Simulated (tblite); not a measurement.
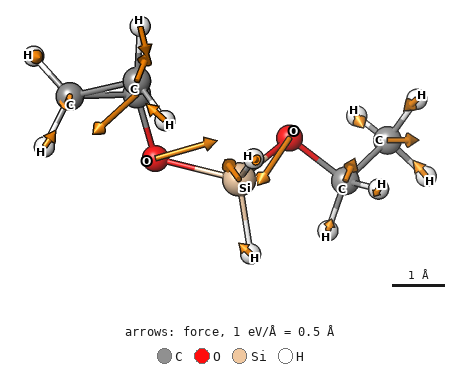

Starting geometry of C5H11O2Si (multiplicity 2) with the computed forces as orange arrows. A ball-and-stick model, seen at a tilt.

These are results of tblite 0.8.0, GFN2-xTB geometry optimisation, gas phase, not measurements. 

> What follows when this structure is relaxed?

It isn't relaxed: the largest force vector, on a C atom, is 3.08 eV/Å. The final displacements have little in common with the starting forces (cosine between the two patterns 0.24). The largest move after the best rigid fit is that of an O atom, 1.20 Å. By element the largest moves are O 1.20 Å, H 1.09 Å, Si 0.54 Å, C 0.51 Å. Near-neighbour distances that change, for instance: O–Si 1.705 → 1.606 Å, O–Si 1.715 → 1.620 Å, C–C 1.533 → 1.472 Å, C–O 1.382 → 1.327 Å. Bond angles that change, for instance: Si–O–C 113.5° → 132.8°, C–O–Si 109.2° → 127.8°, O–C–C 111.9° → 128.0°. Among other motions, torsion angles change about O–Si by about 95°, C–O by about 45°, C–O by about 40°. Over 174 geometry steps the energy falls by 29.2 kcal/mol. Cost: 1.1 s on 1 thread of Arm Neoverse V2, on a shared host.
